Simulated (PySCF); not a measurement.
## NMR shielding calculation of C5H12Si

- system: C5H12Si
- method: GIAO PBE0/pcSseg-1 NMR shielding, non-relativistic, gas phase (PySCF 2.14.0)

The geometry comes from this level: GFN2-xTB. Figures and captions count atoms from 1; the log counts them from 0 in places.

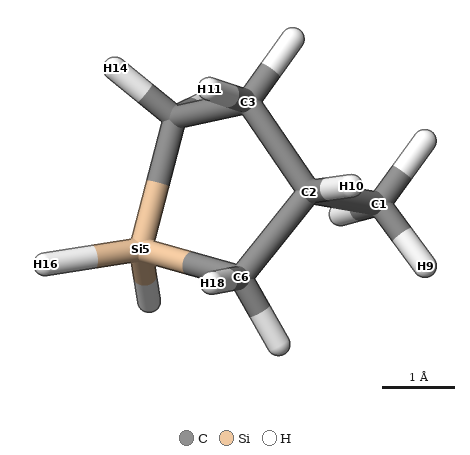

Fig. 1: The structure (stick view, seen at a tilt; atoms are numbered from 1 in the order of the input). Bond lengths as drawn: C–C 1.53 Å, C–H 1.09 to 1.10 Å, C–Si 1.90 to 1.91 Å and H–Si 1.47 Å.

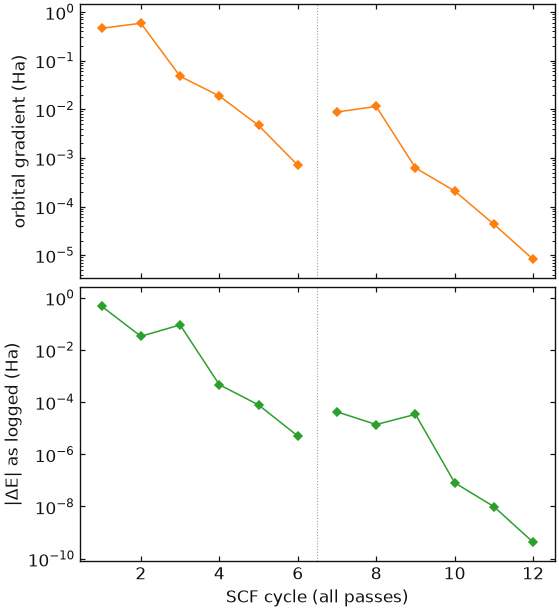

Fig. 2: Convergence of the self-consistent field: orbital gradient and size of the energy change against the SCF cycle. The dotted line marks the change from a coarse to the final integration grid. The first 6 cycles use a coarse grid, the final grid takes over at cycle 7, and the field converges after 12 cycles in all.

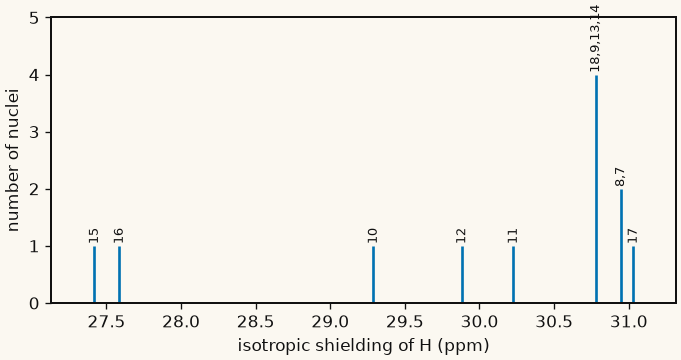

Fig. 3: Isotropic shieldings of the hydrogen nuclei in this fixed geometry, labelled by atom number; shielding grows to the right, so chemical shift grows to the left. The least shielded is H15 (27.4 ppm), the most shielded H17 (31.0 ppm).

These pictures come from the run below.

### Input
```
{"job": {"kind": "nmr", "xc": "PBE0", "basis": "pcSseg-1", "pop": false}, "charge": 0, "multiplicity": 1}
C     -1.417486    -0.601465    -1.019374
C     -0.945134     0.449145    -0.019379
C     -0.416521    -0.198993     1.264471
C      0.931691    -0.869193     0.981923
Si     1.776295     0.268068    -0.292814
C      0.197441     1.285243    -0.609760
H     -2.182886    -1.236364    -0.576591
H     -0.587606    -1.227729    -1.337631
H     -1.840055    -0.123796    -1.901351
H     -1.798601     1.092883     0.226358
H     -0.273876     0.584593     2.012600
H     -1.140379    -0.911719     1.666118
H      0.775733    -1.869813     0.579515
H      1.495384    -0.992924     1.904996
H      2.260153    -0.454395    -1.473818
H      2.860867     1.072783     0.277650
H      0.007575     1.511679    -1.657448
H      0.255314     2.242141    -0.088794
```

The first line tells a small driver script what to run in PySCF; the rest is the geometry in Å.

Command:
```bash
OMP_NUM_THREADS=1 python <driver script> task.json out
```

### Output
```
coarse grid: 14496 points
cycle   1  E = -486.7561447314  dE =  4.701e-01  |g| = 4.617e-01  |ddm| = 3.607e+00
cycle   2  E = -486.7230431593  dE =  3.310e-02  |g| = 5.844e-01  |ddm| = 9.389e-01
cycle   3  E = -486.8135147716  dE = -9.047e-02  |g| = 4.764e-02  |ddm| = 5.848e-01
cycle   4  E = -486.8139794970  dE = -4.647e-04  |g| = 1.870e-02  |ddm| = 6.526e-02
cycle   5  E = -486.8140572570  dE = -7.776e-05  |g| = 4.648e-03  |ddm| = 1.766e-02
cycle   6  E = -486.8140622563  dE = -4.999e-06  |g| = 7.078e-04  |ddm| = 4.535e-03
final grid: 132432 points
cycle   7  E = -486.8515126827  dE = -4.225e-05  |g| = 8.777e-03  |ddm| = 3.223e-02
cycle   8  E = -486.8514988867  dE =  1.380e-05  |g| = 1.142e-02  |ddm| = 1.790e-02
cycle   9  E = -486.8515327746  dE = -3.389e-05  |g| = 6.239e-04  |ddm| = 1.065e-02
cycle  10  E = -486.8515328559  dE = -8.125e-08  |g| = 2.081e-04  |ddm| = 8.075e-04
cycle  11  E = -486.8515328658  dE = -9.895e-09  |g| = 4.333e-05  |ddm| = 1.754e-04
cycle  12  E = -486.8515328662  dE = -4.275e-10  |g| = 8.242e-06  |ddm| = 5.584e-05
converged SCF energy = -486.8515328662

GIAO shielding tensors (ppm)
atom      isotropic    diamagn.    paramagn.     s11        s22        s33       span
  0 C      164.131     248.642     -84.511    138.732    165.317    188.344     49.612
  1 C      148.923     247.041     -98.118    129.449    155.348    161.972     32.523
  2 C      149.449     248.308     -98.858    126.834    149.974    171.540     44.706
  3 C      181.473     251.526     -70.053    163.063    181.346    200.009     36.946
  4 Si     382.864     879.477    -496.613    326.700    385.237    436.654    109.954
  5 C      169.718     251.572     -81.854    150.097    159.907    199.151     49.054
  6 H       30.950      30.527       0.423     26.073     28.125     38.652     12.579
  7 H       30.941      31.371      -0.430     26.434     31.147     35.242      8.808
  8 H       30.763      30.350       0.413     26.108     28.301     37.880     11.772
  9 H       29.289      32.194      -2.906     25.499     26.184     36.183     10.684
 10 H       30.227      31.991      -1.765     25.091     28.242     37.348     12.257
 11 H       29.881      31.550      -1.669     24.996     27.838     36.809     11.812
 12 H       30.788      31.095      -0.307     26.225     27.900     38.238     12.013
 13 H       30.797      29.828       0.969     25.658     27.685     39.049     13.391
 14 H       27.420      28.857      -1.437     24.250     24.651     33.358      9.108
 15 H       27.587      28.905      -1.319     24.049     24.851     33.860      9.810
 16 H       31.030      31.265      -0.235     26.380     28.777     37.933     11.553
 17 H       30.763      31.234      -0.472     25.489     27.677     39.122     13.634
```

### Summary

| quantity | value |
| --- | --- |
| outcome | converged |
| total energy | −486.851533 hartree |
| HOMO | −8.10 eV |
| LUMO | 1.03 eV |
| dipole moment | 0.54 D |
| isotropic shielding, C | 148.9 to 181.5 ppm |
| isotropic shielding, Si | 382.9 ppm |
| isotropic shielding, H | 27.4 to 31.0 ppm |
| hardware | 1 CPU thread, shared host |
| wall time | 20 s |
| peak memory | 0.8 GiB |

Hardware: one thread of AMD EPYC 7B13. The machine was shared with other jobs.
